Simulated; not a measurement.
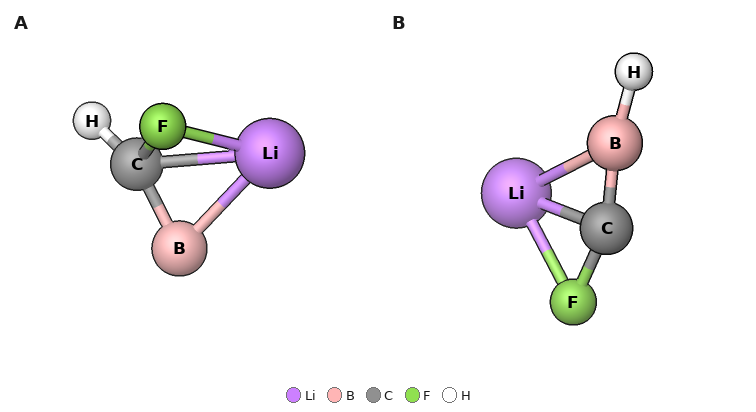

2 stationary structures of one formula. Geometries: PBE-D4/def2-SVP. Electronic energies: PBE-D4/def2-SVP, without zero-point energy. No frequency run is at hand to confirm each as a minimum.

Which is lowest in energy, and by how much?

B is lowest (Cs); A lies 95.7 kJ/mol above it (C1).

Of two timed runs behind this (inputs of 5 atoms), the shorter took 10 s of wall time and the longer 13 s, on 2 threads of Intel Xeon Platinum 8259CL. The hosts were shared, and the program was a development build.
